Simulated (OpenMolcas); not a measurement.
# SiHF (SMILES F[SiH]): a chain of runs, part 2 of 3

OpenMolcas 26.06. Earlier steps stand in the parts before.

## (5) An energy scan at SC-NEVPT2(2,2)/ANO-R1 (sfX2C, pt2 variant SC-NEVPT2) (run 4)

The input, step4.input:

```
* FHSi NEVPT2
>>> COPY $CurrDir/step2.RasOrb $Project.RasOrb
>>> ForEach K in (1, 2, 3, 4, 5, 6, 7, 8, 9)

&gateway
 coord
 $CurrDir/point$K.xyz
 basis
 ANO-R1
 group
 NoSym

&seward

&rasscf
 fileorb
 $Project.RasOrb
 spin
 1
 nactel
 2 0 0
 inactive
 11
 ras2
 2
 orblisting
 Nothing

&caspt2
 sc-nevpt2
 frozen
 6
>>> EndDo
```

Command:

```console
$ export MOLCAS_MEM=1860
$ pymolcas step4.input > step4.log
```

Standard output:

```text
--- Start Module: gateway ---

                                              &GATEWAY

                       available to each process: 1.9 GB of memory, 1 thread

++    Symmetry information:
      ---------------------

                    Character Table for C1

                             E
                    a        1  x, y, xy, Rz, z, xz, Ry, yz, Rx, I
--

++    Basis set information:
      ----------------------

      Basis set label: F.ANO-R...3S2P1D.

      Electronic valence basis set:
      ------------------
      Associated Effective Charge   9.000000 au
      Associated Actual Charge      9.000000 au
      Nuclear Model: Finite nucleus - Gaussian distribution
        Gaussian exponent, Xi/bohr**(-2):  5.35469E+08

      Shell  nPrim  nBasis  Cartesian Spherical Contaminant
         s      13       3        X
         p       8       2        X
         d       4       1                 X

      Basis set label: SI.ANO-R...4S3P1D.

      Electronic valence basis set:
      ------------------
      Associated Effective Charge  14.000000 au
      Associated Actual Charge     14.000000 au
      Nuclear Model: Finite nucleus - Gaussian distribution
        Gaussian exponent, Xi/bohr**(-2):  4.34677E+08

      Shell  nPrim  nBasis  Cartesian Spherical Contaminant
         s      16       4        X
         p      11       3        X
         d       7       1                 X

      Basis set label: H.ANO-R...2S1P.

      Electronic valence basis set:
      ------------------
      Associated Effective Charge   1.000000 au
      Associated Actual Charge      1.000000 au
      Nuclear Model: Finite nucleus - Gaussian distribution
        Gaussian exponent, Xi/bohr**(-2):  2.12482E+09

      Shell  nPrim  nBasis  Cartesian Spherical Contaminant
         s       7       2        X
         p       4       1        X
--

++    Molecular structure info:
      -------------------------

                    ************************************************
                    **** Cartesian Coordinates / bohr, angstrom ****
                    ************************************************

     Center  Label                x              y              z                     x              y              z
        1      F1              -1.818935       0.160404      -0.991566             -0.962539       0.084882      -0.524714
        2      SI2              0.353001       1.189394       0.328434              0.186800       0.629400       0.173800
        3      H3               1.686392      -1.357957       0.784803              0.892400      -0.718600       0.415300

                    ***************************************
                    *    InterNuclear Distances / bohr    *
                    ***************************************

               1 F1            2 SI2           3 H3
    1 F1       0.000000
    2 SI2      2.741993        0.000000
    3 H3       4.212864        2.911220        0.000000

                    *******************************************
                    *    InterNuclear Distances / angstrom    *
                    *******************************************

               1 F1            2 SI2           3 H3
    1 F1       0.000000
    2 SI2      1.451000        0.000000
    3 H3       2.229352        1.540551        0.000000

                    **************************************
                    *    Valence Bond Angles / degree    *
                    **************************************
                          Atom centers                 Phi
                      1 F1       2 SI2      3 H3        96.31
--

            Nuclear Potential Energy             52.89727017 au

--- Stop Module: gateway /rc=_RC_ALL_IS_WELL_ ---

--- Start Module: seward ---

                                              &SEWARD

                       available to each process: 1.9 GB of memory, 1 thread

               SEWARD will generate:
                  Multipole Moment integrals up to order  2
                  Kinetic Energy integrals
                  Nuclear Attraction integrals (finite nuclei - Gaussian type)
                  One-Electron Hamiltonian integrals
                  Velocity integrals
                  Relativistic X2C integrals
                  Orbital angular momentum around ( -0.4789   0.7285  -0.1846 )
                  Velocity quadrupole around ( -0.4789   0.7285  -0.1846 )
                  Atomic mean-field integrals
                  Two-Electron Repulsion integrals

                   Integrals are discarded if absolute value <: 1.00E-14
                   Integral cutoff threshold is set to       <: 1.00E-16

            Nuclear Potential Energy             52.89727017 au

      Basis set specifications :
      Symmetry species         a
      Basis functions           37

--- Stop Module: seward /rc=_RC_ALL_IS_WELL_ ---
--- Module seward spent 1 second ---

--- Start Module: rasscf ---

                                              &RASSCF

                       available to each process: 1.9 GB of memory, 1 thread

      Header of the ONEINT file:
      --------------------------

      OrdInt status: non-squared

      Cartesian coordinates in angstrom:
      -----------------------------------------------------
      No.  Label        X            Y            Z
      -----------------------------------------------------
       1   F1        -0.96253900   0.08488200  -0.52471400
       2   SI2        0.18680000   0.62940000   0.17380000
       3   H3         0.89240000  -0.71860000   0.41530000
      -----------------------------------------------------
      Nuclear repulsion energy =   52.89727017

[... 67 lines left out ...]
                                         RASSCF iterations: Energy and convergence statistics
[... 22 lines left out ...]
      conf/sym  11     Coeff  Weight
[... 24 lines left out ...]
      Final state energy(ies):
[... 87 lines left out ...]
      Spin density orbitals for root   1 are written to the SPDORB.1 file
[... 92 lines left out ...]
      Reference energy:        -389.6750732589
[... 16 lines left out ...]
      Total energy:            -389.9284995578
[... 248 lines left out ...]
      Convergence after 16 iterations
[... 16 lines left out ...]
      Natural orbitals and occupation numbers for root  1
[... 23 lines left out ...]
::    RASSCF root number  1 Total energy:   -389.69912112
[... 94 lines left out ...]
 ###    WARNING: User changed nr of frozen orbitals.                         ###
[... 84 lines left out ...]
      Total energy:            -389.9518885894
[... 15 lines left out ...]
      Reference weight:           0.93096
[... 254 lines left out ...]
      Note: transformation to natural orbitals
[... 12 lines left out ...]
      *                                                    Final results                                                     *
[... 20 lines left out ...]
      Von Neumann Entropy (Root   1) =  0.07736
[... 138 lines left out ...]
      Imaginary shift                            0.00
[... 40 lines left out ...]
      Reference weight:           0.92927
[... 27 lines left out ...]
::    SC-NEVPT2 Root  1     Total energy:   -389.94006665
[... 243 lines left out ...]
      printout of CI-coefficients larger than  0.05 for root  1
[... 12 lines left out ...]
++    Final optimization conditions:
[... 46 lines left out ...]
      Dipole Moment (debye):
[... 127 lines left out ...]
 Compute H0 matrices for state    1
[... 29 lines left out ...]
  FINAL SC-NEVPT2 RESULT:
[... 174 lines left out ...]
      Nuclear repulsion energy =   34.94860999
[... 90 lines left out ...]
      energy=    -389.602645
[... 15 lines left out ...]
      RASSCF energy for state  1                   -389.60264497
[... 95 lines left out ...]
      Natural orbitals for root   1 are written to the RASORB.1 file
[... 91 lines left out ...]
  FINAL PC-NEVPT2 RESULT:
[... 15 lines left out ...]
      Reference energy:        -389.6026449700
[... 241 lines left out ...]
                                         RASSCF iterations: Energy and convergence statistics
[... 22 lines left out ...]
      conf/sym  11     Coeff  Weight
[... 24 lines left out ...]
      Final state energy(ies):
[... 86 lines left out ...]
      Spin density orbitals for root   1 are written to the SPDORB.1 file
[... 92 lines left out ...]
      Reference energy:        -389.5571232891
[... 16 lines left out ...]
      Total energy:            -389.7800585849
[... 248 lines left out ...]
      Convergence after 21 iterations
[... 16 lines left out ...]
      Natural orbitals and occupation numbers for root  1
[... 23 lines left out ...]
::    RASSCF root number  1 Total energy:   -389.53391645
[... 94 lines left out ...]
 ###    WARNING: User changed nr of frozen orbitals.                         ###
[... 84 lines left out ...]
      Total energy:            -389.7443430691
[... 15 lines left out ...]
      Reference weight:           0.93344
[... 253 lines left out ...]
      Note: transformation to natural orbitals
[... 12 lines left out ...]
      *                                                    Final results                                                     *
[... 20 lines left out ...]
      Von Neumann Entropy (Root   1) =  0.97789
[... 139 lines left out ...]
      Imaginary shift                            0.00
[... 40 lines left out ...]
      Reference weight:           0.93448
[... 27 lines left out ...]
::    SC-NEVPT2 Root  1     Total energy:   -389.73189741
[... 242 lines left out ...]
      printout of CI-coefficients larger than  0.05 for root  1
[... 12 lines left out ...]
++    Final optimization conditions:
[... 46 lines left out ...]
      Dipole Moment (debye):
[... 11 lines left out ...]
      LoProp population analysis for root number:  1
      -----------------------------------------------

++    LoProp analysis:
      ----------------

++    Static properties:
      ------------------

      LoProp Charges per center

                   F1       SI2      H3
      Nuclear      9.0000  14.0000   1.0000
      Electronic  -9.0008 -13.9195  -1.0797

      Total       -0.0008   0.0805  -0.0797
--

      Natural Bond Order analysis for root number:  1

++    Natural Bond Order analysis
      ---------------------------
      Based on LoProp computed density
      -------------------------------------------------------------------------------------
      Atom A       Atom B       Bond Order
        SI2          H3             0.794
      -------------------------------------------------------------------------------------
      NBO located      1.587 electrons involved in    1 bonds.
      NBO located      1.000 non-bonded electrons on atom F1
      NBO located      1.001 non-bonded electrons on atom F1
      NBO located      1.002 non-bonded electrons on atom SI2
      NBO located      0.999 non-bonded electrons on atom SI2
      NBO located      1.000 non-bonded electrons on atom SI2
      NBO located      1.000 non-bonded electrons on atom SI2
      NBO located      1.000 non-bonded electrons on atom SI2
      The remaining    3.775 electrons are to be considered as diffuse
--

--

      Average orbitals are written to the RASORB file
      Natural orbitals for root   1 are written to the RASORB.1 file
      Spin density orbitals for root   1 are written to the SPDORB.1 file

--- Stop Module: rasscf /rc=_RC_ALL_IS_WELL_ ---

--- Start Module: caspt2 ---

                                              &CASPT2

                       available to each process: 1.9 GB of memory, 1 thread

 ###############################################################################
 ###    WARNING: User changed nr of frozen orbitals.                         ###
 ###############################################################################

++    Wave function specifications:
      -----------------------------

      Number of closed shell electrons          10
      Number of electrons in active shells       2
      Max number of holes in RAS1 space          0
      Max number of electrons in RAS3 space      0
      Number of inactive orbitals                5
      Number of active orbitals                  2
      Number of secondary orbitals              24
      Spin quantum number                      0.0
      State symmetry                             1
      Number of CSFs                             3
      Number of CASSCF root(s) available         1
      NEVPT2 state passed to geometry opt.       1
      A file JOBMIX will be created
      This is a CASSCF or RASSCF reference function
--

++    Orbital specifications:
      -----------------------

      Symmetry species                           1
                                                 a
      Frozen orbitals                            6
      Inactive orbitals                          5
      Active orbitals                            2
      Secondary orbitals                        24
      Deleted orbitals                           0
      Number of basis functions                 37
--

++    NEVPT2 specifications:
      ----------------------

      Type of calculation                        SS-NEVPT2
      Internal contraction for energies          partially and strongly contracted
                                                 (PC-NEVPT2 and SC-NEVPT2)
      Denominator threshold for SC-NEVPT2        1.00E-09
      Fock operator                              state-specific
      0th-order Hamiltonian                      DYALL
      IPEA shift                                 0.00
      Real shift                                 0.00
      Imaginary shift                            0.00
      The input orbitals will be transformed to quasi-canonical
--

--------------------------------------------------------------------------------
 Estimated memory requirements:
  POLY3 :                   250070
  RHS:                      257925
  SIGMA :                   262000
  PRPCTL:                        0
 Available workspace:    232490626

++ NEVPT2 computation for group   1

********************************************************************************
 Multi-State initialization phase begins for group   1
--------------------------------------------------------------------------------
********************************************************************************
 Compute H0 matrices for state    1
--------------------------------------------------------------------------------
--------------------------------------------------------------------------------
 H0 matrices have been computed.

********************************************************************************
  NEVPT2 EQUATION SOLUTION
--------------------------------------------------------------------------------

  Total nr of NEVPT2 parameters:
   Before reduction:       16643
   After  reduction:       15073

 Variance of |WF0>:       0.9007819296
-----------------------------------------------------------------------------------------------------------------------------

  FINAL PC-NEVPT2 RESULT:

      Reference energy:        -389.5250265859
      E2 (Non-variational):      -0.2042959174
      E2 (Variational):          -0.2042959174
      Total energy:            -389.7293225033
      Residual norm:              0.0000000000
      Reference weight:           0.93474

      Contributions to the PC-NEVPT2 correlation energy
      Active & Virtual Only:         -0.0000096180
      One Inactive Excited:          -0.0656199306
      Two Inactive Excited:          -0.1386663688

  FINAL SC-NEVPT2 RESULT:

      Reference energy:        -389.5250265859
      E2 (Non-variational):      -0.2042910603
      E2 (Variational):          -0.2042910603
      Total energy:            -389.7293176462
      Residual norm:              0.0000000000
      Reference weight:           0.93475

      Contributions to the SC-NEVPT2 correlation energy
      Active & Virtual only:         -0.0000096203
      One Inactive Excited:          -0.0656151039
      Two Inactive Excited:          -0.1386663362

   (Skip denominator check etc. with SC-NEVPT2 wavefunction)

   (Skipping property calculation,
    use PROP keyword to activate)
--

  Total SC-NEVPT2 energies:
::    SC-NEVPT2 Root  1     Total energy:   -389.72931765

  A NEW JOBIPH FILE NAMED 'JOBMIX' IS PREPARED.
********************************************************************************
--- Stop Module: caspt2 /rc=_RC_ALL_IS_WELL_ ---

>>> END FOREACH

.##################.
.# Happy landing! #.
.##################.

    Timing: Wall=18.22 User=14.08 System=3.97
```

It took 19 s on 1 thread of Intel Xeon 6975P-C (Granite Rapids), shared host; peak memory 0.41 GiB.

The scan, from its lowest point:

| Si2–F1 (Å) | energy (kJ/mol) |
| --- | --- |
| 1.451 | 61.1 |
| 1.612 | 0.0 |
| 1.773 | 30.7 |
| 2.015 | 138.4 |
| 2.338 | 296.1 |
| 2.741 | 450.8 |
| 3.224 | 544.9 |
| 3.869 | 577.3 |
| 4.837 | 584.0 |

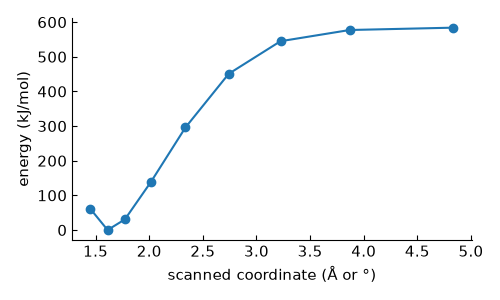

Energy along the scan.

(Continued in part 3 of 3.)
